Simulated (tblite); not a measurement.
C6H7AlCl (charge −1): geometry relaxation

The run: geometry relaxation of C6H7AlCl, charge −1, SMILES [Cl][AlH2-][c]1ccccc1. Method and program: GFN2-xTB geometry optimisation, gas phase (tblite 0.8.0).

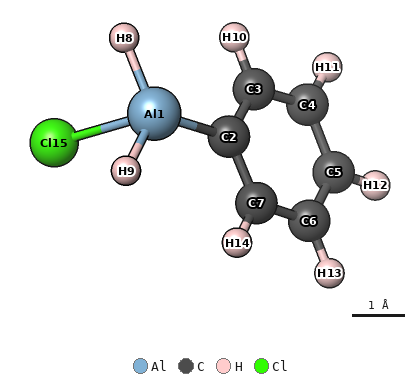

Fig. 1: The input geometry (ball-and-stick view, seen at a tilt; atoms are numbered from 1 in the order of the input). Sticks mark near contacts. Bond lengths as drawn: Al–C 1.98 Å, Al–Cl 2.35 Å, Al–H 1.59 to 1.60 Å, C–C 1.37 to 1.42 Å and C–H 1.08 to 1.11 Å.

### Input file
```
{"job": {"kind": "relax", "xc": "GFN2-xTB", "basis": "xTB"}, "charge": -1, "multiplicity": 1}
Al     2.729900    -0.218700    -0.014900
C      0.759300    -0.052600    -0.029600
C      0.142800     1.092800    -0.472000
C     -1.267300     1.229200    -0.493100
C     -2.049800     0.156800     0.013300
C     -1.447500    -1.004600     0.463400
C     -0.045300    -1.102300     0.454900
H      3.596900     1.009100    -0.554000
H      3.398100    -1.552500     0.536000
H      0.711200     1.936500    -0.846500
H     -1.748500     2.122800    -0.847600
H     -3.144800     0.239900     0.005800
H     -2.059100    -1.826900     0.860700
H      0.420500    -2.031700     0.830700
Cl     3.359600     0.547900     2.112900
```

The first line tells a small driver script what to run in tblite; the rest is the geometry in Å.

Run on 1 CPU thread, shared host.

Launch command:
```bash
OMP_NUM_THREADS=1 python <driver script> task.json out
```

### What the program printed
```
step      E/eV     max force
  0    -606.65667    3.514
  1    -606.93672    2.994
  2    -607.26136    1.853
  3    -607.42786    1.567
  4    -607.49223    0.918
  5    -607.56044    0.573
  6    -607.60439    0.506
  7    -607.62754    0.419
  8    -607.64442    0.300
  9    -607.65442    0.234
 10    -607.66092    0.210
 11    -607.66594    0.218
 12    -607.67090    0.234
 13    -607.67468    0.162
 14    -607.67677    0.094
 15    -607.67806    0.094
 16    -607.67950    0.133
 17    -607.68108    0.161
 18    -607.68255    0.152
 19    -607.68377    0.120
 20    -607.68477    0.087
 21    -607.68550    0.071
 22    -607.68593    0.044
 23    -607.68620    0.042
 24    -607.68653    0.056
 25    -607.68706    0.085
 26    -607.68775    0.092
 27    -607.68834    0.057
 28    -607.68871    0.050
 29    -607.68905    0.054
 30    -607.68955    0.075
 31    -607.69017    0.085
 32    -607.69069    0.069
 33    -607.69099    0.037
 34    -607.69121    0.048
 35    -607.69149    0.067
 36    -607.69190    0.075
 37    -607.69243    0.083
 38    -607.69304    0.066
 39    -607.69373    0.084
 40    -607.69447    0.081
 41    -607.69513    0.065
 42    -607.69561    0.045
 43    -607.69601    0.056
 44    -607.69647    0.066
 45    -607.69696    0.067
 46    -607.69739    0.053
 47    -607.69771    0.042
 48    -607.69797    0.037
 49    -607.69821    0.039
 50    -607.69837    0.028
 51    -607.69845    0.021
 52    -607.69851    0.018
 53    -607.69857    0.021
 54    -607.69864    0.020
 55    -607.69871    0.022
 56    -607.69875    0.017
 57    -607.69879    0.014
 58    -607.69881    0.010
 59    -607.69882    0.007
```

### Trajectory as extended XYZ (Å, eV, eV/Å), 7 of the 60 frames kept, from step=0 to step=59
```
15
Properties=species:S:1:pos:R:3:forces:R:3 step=0 energy=-606.65667
Al    2.7299   -0.2187   -0.0149    1.7750   0.9880   2.8670
C     0.7593   -0.0526   -0.0296   -0.2340  -1.2070  -0.0100
C     0.1428    1.0928   -0.4720   -2.1030   0.8420  -0.4160
C    -1.2673    1.2292   -0.4931    0.5040  -1.6440   0.9430
C    -2.0498    0.1568    0.0133    0.2590   1.0240  -0.6940
C    -1.4475   -1.0046    0.4634    0.7520  -0.0920   0.2800
C    -0.0453   -1.1023    0.4549   -0.7030  -0.0360  -0.0470
H     3.5969    1.0091   -0.5540   -0.2620  -0.4040  -0.8480
H     3.3981   -1.5525    0.5360   -0.2490  -0.4080  -1.0280
H     0.7112    1.9365   -0.8465    0.2520  -0.1050   0.0150
H    -1.7485    2.1228   -0.8476   -0.0480   0.1570  -0.0670
H    -3.1448    0.2399    0.0058    0.4290  -0.0010   0.0150
H    -2.0591   -1.8269    0.8607    0.2460   0.3490  -0.2090
H     0.4205   -2.0317    0.8307   -0.1300   0.5960  -0.2720
Cl    3.3596    0.5479    2.1129   -0.4880  -0.0600  -0.5260
15
Properties=species:S:1:pos:R:3:forces:R:3 step=10 energy=-607.66092
Al    2.8364   -0.1017    0.3081   -0.1100   0.0050  -0.0100
C     0.7787   -0.0600   -0.0036    0.1050   0.1630   0.0800
C     0.1137    1.0779   -0.4802    0.1280  -0.0420   0.0900
C    -1.2657    1.1912   -0.4828    0.0410   0.1370  -0.0450
C    -2.0506    0.1584   -0.0040    0.0380  -0.0550  -0.0270
C    -1.4311   -0.9917    0.4533   -0.0340  -0.0200   0.0120
C    -0.0516   -1.0916    0.4431    0.0560   0.0630   0.0430
H     3.5539    0.8980   -0.7319   -0.0440  -0.1230   0.0540
H     3.3600   -1.6263    0.2948   -0.0400   0.1280  -0.0630
H     0.7161    1.9071   -0.8448   -0.0300  -0.0410   0.0260
H    -1.7407    2.1026   -0.8313    0.0030   0.0200  -0.0620
H    -3.1317    0.2482    0.0103    0.0230  -0.0030   0.0190
H    -2.0366   -1.7986    0.8451   -0.0520  -0.1320  -0.0010
H     0.4172   -1.9973    0.8108    0.0220  -0.0520   0.0440
Cl    3.2879    0.6295    2.2332   -0.1060  -0.0460  -0.1620
15
Properties=species:S:1:pos:R:3:forces:R:3 step=20 energy=-607.68477
Al    2.8119   -0.1041    0.2928    0.0730   0.0030   0.0250
C     0.7794   -0.0357    0.0513    0.0700  -0.0390   0.0330
C     0.1257    1.0936   -0.4442   -0.0180   0.0050  -0.0010
C    -1.2533    1.1981   -0.4772    0.0160  -0.0130   0.0030
C    -2.0346    0.1570   -0.0042   -0.0160   0.0040  -0.0440
C    -1.4231   -0.9949    0.4602    0.0330  -0.0290   0.0030
C    -0.0426   -1.0796    0.4830    0.0170   0.0090  -0.0050
H     3.5356    0.8558   -0.7561   -0.0130   0.0080  -0.0180
H     3.3326   -1.6120    0.2369   -0.0180  -0.0120  -0.0060
H     0.7348    1.9115   -0.8172   -0.0080   0.0260   0.0210
H    -1.7268    2.0914   -0.8675   -0.0420   0.0580  -0.0020
H    -3.1154    0.2417   -0.0010   -0.0210  -0.0090  -0.0300
H    -2.0296   -1.8242    0.8065   -0.0420  -0.0240   0.0330
H     0.4353   -1.9867    0.8441   -0.0280   0.0290   0.0240
Cl    3.2261    0.6337    2.2127   -0.0040  -0.0150  -0.0370
15
Properties=species:S:1:pos:R:3:forces:R:3 step=30 energy=-607.68955
Al    2.8191   -0.1098    0.2779    0.0110   0.0220   0.0360
C     0.7831   -0.0270    0.0732    0.0170  -0.0710   0.0170
C     0.1283    1.1012   -0.4239   -0.0330   0.0030   0.0020
C    -1.2507    1.1968   -0.4798   -0.0060  -0.0250   0.0260
C    -2.0334    0.1456   -0.0326   -0.0160   0.0000   0.0150
C    -1.4219   -0.9969    0.4554    0.0350  -0.0220   0.0280
C    -0.0406   -1.0713    0.5035   -0.0080  -0.0040   0.0070
H     3.5289    0.8516   -0.7836   -0.0100  -0.0210   0.0050
H     3.3204   -1.6248    0.2142    0.0010   0.0090  -0.0100
H     0.7328    1.9321   -0.7736    0.0240   0.0140  -0.0020
H    -1.7258    2.0939   -0.8589   -0.0290   0.0540  -0.0390
H    -3.1152    0.2201   -0.0526   -0.0080  -0.0050  -0.0300
H    -2.0302   -1.8232    0.8106   -0.0100  -0.0050  -0.0140
H     0.4304   -1.9709    0.8942   -0.0080   0.0600  -0.0270
Cl    3.2305    0.6283    2.1959    0.0420  -0.0090  -0.0150
15
Properties=species:S:1:pos:R:3:forces:R:3 step=39 energy=-607.69373
Al    2.8219   -0.1107    0.2767   -0.0170   0.0010   0.0550
C     0.7789   -0.0089    0.1173   -0.0100  -0.0320   0.0380
C     0.1217    1.1148   -0.3857   -0.0070   0.0180  -0.0390
C    -1.2563    1.1975   -0.4768   -0.0030  -0.0130  -0.0060
C    -2.0394    0.1354   -0.0581   -0.0070  -0.0140  -0.0070
C    -1.4281   -0.9956    0.4553    0.0280  -0.0250   0.0210
C    -0.0477   -1.0539    0.5369    0.0050  -0.0390   0.0090
H     3.5093    0.8297   -0.8077    0.0040   0.0350  -0.0300
H     3.3095   -1.6268    0.1847   -0.0130  -0.0190   0.0070
H     0.7306    1.9448   -0.7256    0.0170   0.0810  -0.0130
H    -1.7333    2.0880   -0.8704   -0.0020   0.0490  -0.0400
H    -3.1198    0.1846   -0.1373   -0.0120   0.0210   0.0250
H    -2.0393   -1.8253    0.7969    0.0130  -0.0260  -0.0170
H     0.4288   -1.9443    0.9357   -0.0200  -0.0290   0.0170
Cl    3.3194    0.6166    2.1783    0.0240  -0.0110  -0.0200
15
Properties=species:S:1:pos:R:3:forces:R:3 step=49 energy=-607.69821
Al    2.8191   -0.1074    0.2855   -0.0080   0.0120   0.0140
C     0.7708    0.0182    0.1827    0.0090  -0.0340   0.0160
C     0.1157    1.1308   -0.3510    0.0060   0.0000   0.0020
C    -1.2595    1.1940   -0.4883    0.0000  -0.0200   0.0090
C    -2.0413    0.1239   -0.0867   -0.0090  -0.0170   0.0000
C    -1.4321   -0.9996    0.4471    0.0240  -0.0160  -0.0040
C    -0.0544   -1.0402    0.5738    0.0060  -0.0150  -0.0020
H     3.4709    0.8248   -0.8362   -0.0140   0.0090   0.0020
H     3.2731   -1.6345    0.1663   -0.0200  -0.0060   0.0040
H     0.7188    1.9741   -0.6713    0.0320   0.0190  -0.0130
H    -1.7310    2.0752   -0.9108   -0.0140   0.0190  -0.0040
H    -3.1197    0.1632   -0.1917   -0.0210   0.0050  -0.0010
H    -2.0383   -1.8455    0.7588   -0.0010   0.0240   0.0000
H     0.4137   -1.9291    0.9884    0.0080   0.0220  -0.0090
Cl    3.4502    0.5978    2.1535    0.0000  -0.0030  -0.0120
15
Properties=species:S:1:pos:R:3:forces:R:3 step=59 energy=-607.69882
Al    2.8149   -0.1052    0.2892    0.0010   0.0060  -0.0010
C     0.7701    0.0204    0.1910    0.0040  -0.0050  -0.0020
C     0.1174    1.1321   -0.3477    0.0030   0.0000   0.0030
C    -1.2577    1.1927   -0.4906    0.0020  -0.0020   0.0020
C    -2.0393    0.1208   -0.0921   -0.0020   0.0010   0.0050
C    -1.4304   -1.0023    0.4436    0.0030   0.0010   0.0010
C    -0.0534   -1.0405    0.5763    0.0010   0.0000   0.0040
H     3.4547    0.8302   -0.8378   -0.0040  -0.0020   0.0030
H     3.2532   -1.6367    0.1673   -0.0030  -0.0030   0.0000
H     0.7248    1.9745   -0.6652   -0.0020   0.0050  -0.0050
H    -1.7307    2.0739   -0.9135    0.0010   0.0010   0.0000
H    -3.1180    0.1606   -0.1978   -0.0030  -0.0010  -0.0050
H    -2.0394   -1.8456    0.7554    0.0050   0.0020  -0.0010
H     0.4185   -1.9254    0.9934   -0.0050  -0.0040  -0.0020
Cl    3.4713    0.5964    2.1485   -0.0010   0.0000  -0.0010
```

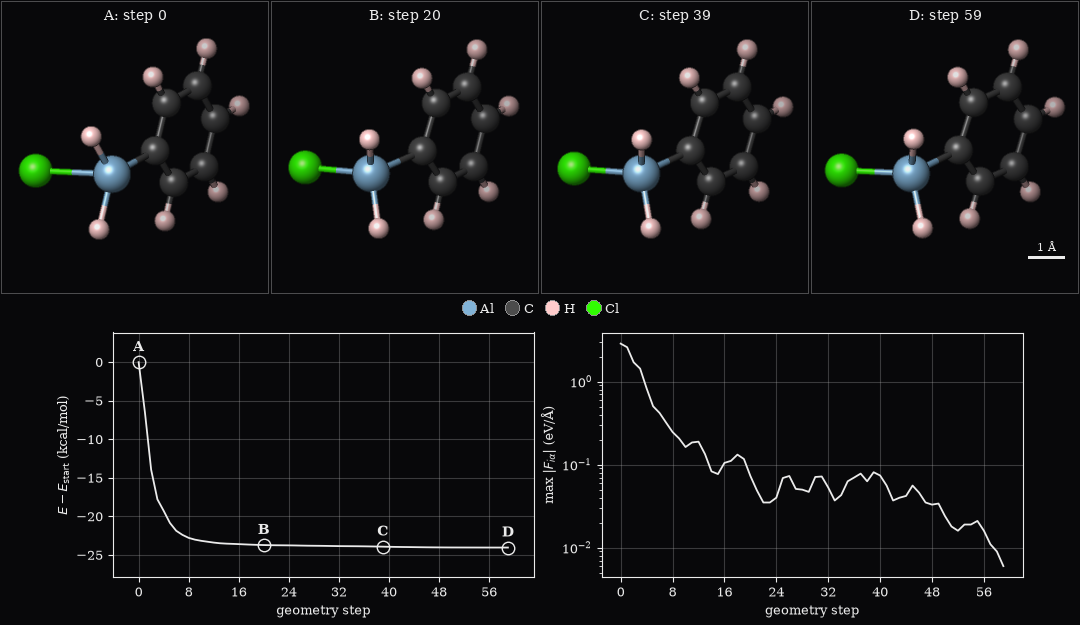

Fig. 2: Frames of the relaxation (ball-and-stick view, seen at a tilt) above the curves, on which the letters mark them (steps are counted from 0).

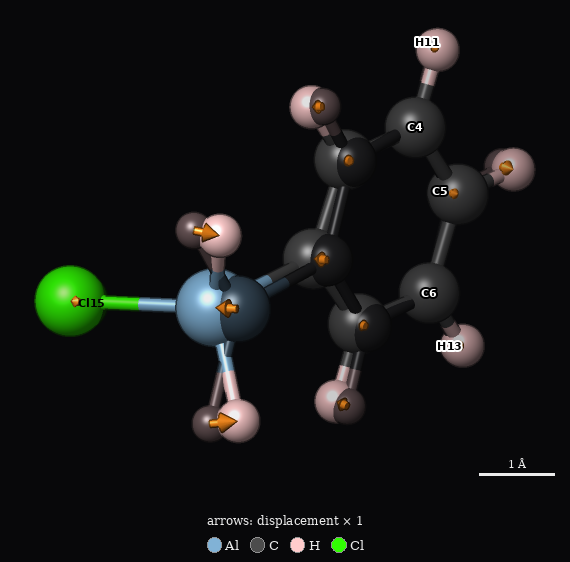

Fig. 3: Start (faint) and end (solid) with the displacements as orange arrows, at true length (ball-and-stick view, seen at a tilt). The two geometries are laid on each other by the best rigid fit. The largest move after the best rigid fit is that of H9, 0.41 Å. Largest moves by element: H 0.41 Å, Al 0.33 Å, C 0.23 Å, Cl 0.13 Å. Among the contacts that change: Al1–Cl15 2.348 → 2.093 Å, Al1–C2 1.978 → 2.051 Å, C4–C5 1.421 → 1.385 Å, C3–C4 1.417 → 1.384 Å. Among the angles that change: H9–Al1–Cl15 81.2° → 107.6°, H8–Al1–Cl15 84.8° → 107.7°, C2–Al1–H9 119.5° → 109.2°. After 59 geometry steps the energy has fallen by 24.0 kcal/mol. Largest force component: 2.9 eV/Å at the start, 0.006 eV/Å at the end. (Atoms are counted from 1 in the order of the input.)

### Summary

```csv
quantity,value
outcome,converged
total energy,−607.6988 eV
wall time,0.94 s
peak memory,0.41 GiB
```

Hardware: one thread of Arm Neoverse V1. The machine was shared with other jobs.
